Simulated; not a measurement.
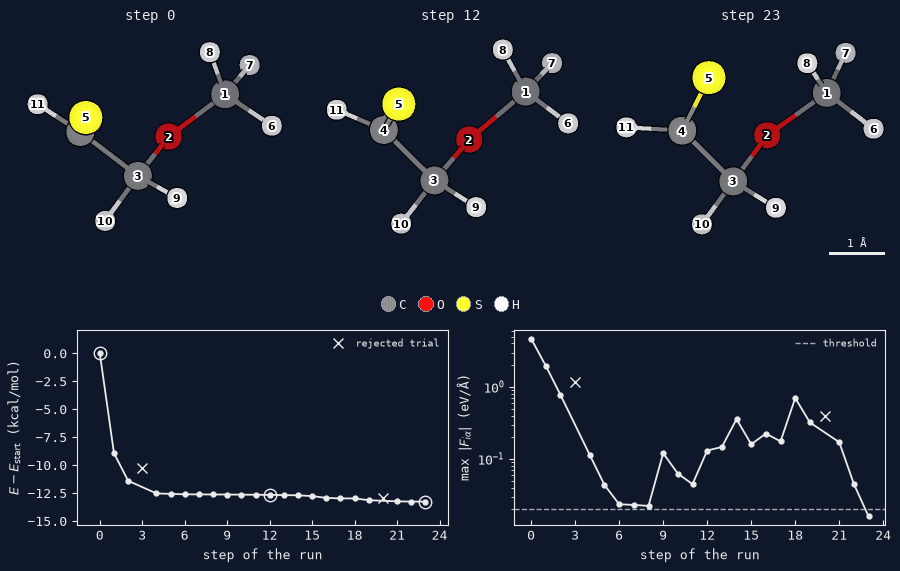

Frames of a relaxation of C₃H₆OS, marked on the history of the run. A ball-and-stick model, seen at a tilt.

The run was meant to prepare an end point of a later path (hydrogen shift) calculation, from a guessed geometry; whether the relaxed structure still is that end point isn't judged here.

Theory: RKS PBE-D4/STO-3G. Settings: no spin polarisation; force threshold 0.02 eV/Å; at most 50 steps.

Describe the path.

S5 moves most after the best rigid fit: 0.94 Å. Largest moves by element: S 0.94 Å, H 0.51 Å, C 0.14 Å, O 0.07 Å. Among the contacts that change: C1–O2 1.361 → 1.478 Å, O2–C3 1.393 → 1.504 Å, C4–H11 1.155 → 1.116 Å, C3–H9 1.085 → 1.119 Å. Among the angles between lasting bonds that change: C4–C3–H10 102.5° → 111.6°, O2–C3–C4 113.6° → 106.6°, H6–C1–H7 104.4° → 109.3°. Among other motions, groups turn about C3–C4 by about 35°. After 21 accepted moves (23 points after the start) the energy has fallen by 13.3 kcal/mol. The largest force component goes from 4.7 to 0.016 eV/Å. The line search rejected the trial steps at points 3, 20 of the run, counted from 0. The run took 41 s on 1 thread of Intel(R) Xeon(R) Platinum 8488C (Sapphire Rapids) (shared host), peak memory 0.14 GiB. From step 0 to 12: S5 moves most (0.35 Å), energy −12.6 kcal/mol. From step 12 to 23: S5 moves most (0.63 Å), energy −0.60 kcal/mol.

| step | E − E(0), kcal/mol | largest force component, eV/Å | note |
| --- | --- | --- | --- |
| 0 | 0.00 | 4.6703 |  |
| 1 | -8.92 | 1.9595 |  |
| 2 | -11.39 | 0.7763 |  |
| 3 | -10.29 | 1.1611 | rejected |
| 4 | -12.52 | 0.1136 |  |
| 5 | -12.56 | 0.0437 |  |
| 6 | -12.60 | 0.0236 |  |
| 7 | -12.61 | 0.0231 |  |
| 8 | -12.61 | 0.0224 |  |
| 9 | -12.62 | 0.1206 |  |
| 10 | -12.63 | 0.0628 |  |
| 11 | -12.64 | 0.0448 |  |
| 12 | -12.65 | 0.1313 |  |
| 13 | -12.66 | 0.1468 |  |
| 14 | -12.69 | 0.3577 |  |
| 15 | -12.76 | 0.1604 |  |
| 16 | -12.92 | 0.2251 |  |
| 17 | -12.96 | 0.1759 |  |
| 18 | -12.97 | 0.7010 |  |
| 19 | -13.12 | 0.3214 |  |
| 20 | -12.92 | 0.3912 | rejected |
| 21 | -13.23 | 0.1713 |  |
| 22 | -13.25 | 0.0450 |  |
| 23 | -13.25 | 0.0160 |  |

Limits of the set-up: STO-3G is a minimal basis, so the numbers are rough.
